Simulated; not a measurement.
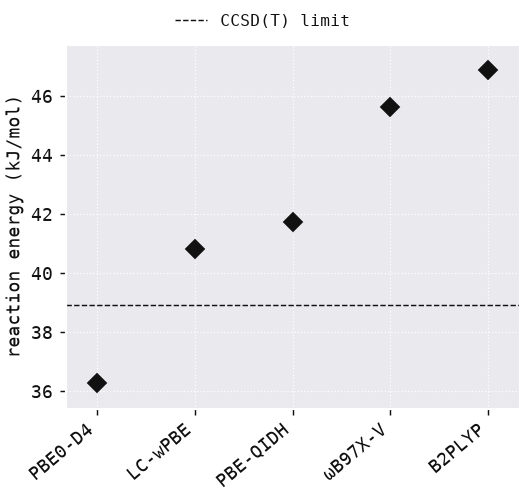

Electronic reaction energy of GaClF₂ ([F][Ga]([F])[Cl]) + H₂ ([H][H]) → GaHClF ([F][GaH][Cl]) + HF (F) (SMILES in brackets) at several levels (functionals in def2-TZVPP unless a basis is named), isolated molecules at PBE0-D4 triple-zeta geometries, minima by their frequencies, no zero-point or thermal terms. The line is frozen-core CCSD(T) at the basis limit (MP2 extrapolated from triple and quadruple zeta, plus CCSD(T) less MP2 in a smaller set). PBE-QIDH and B2PLYP hold a correlation term that converges slowly with the basis, so part of the distance to the limit is basis error. No dispersion term is added to LC-wPBE, PBE-QIDH and B2PLYP. The limit lies 6.9 kJ/mol from CCSD(T)/def2-TZVPP, so the line itself is uncertain by a part of that.

Which level comes closest to the line (CCSD(T) limit), and which misses most?

Closest LC-wPBE (40.8 kJ/mol), against 38.9 kJ/mol; farthest B2PLYP (46.9 kJ/mol).

Give the values.

```
        level  kJ/mol  less CCSD(T) limit
      PBE0-D4    36.3                −2.7
      LC-wPBE    40.8                 1.9
     PBE-QIDH    41.7                 2.8
      ωB97X-V    45.6                 6.7
       B2PLYP    46.9                 8.0
CCSD(T) limit    38.9                 0.0
```

Note: no scalar relativity up to krypton; outer-core shells are correlated without core-valence functions, which makes the correlated values less sure.
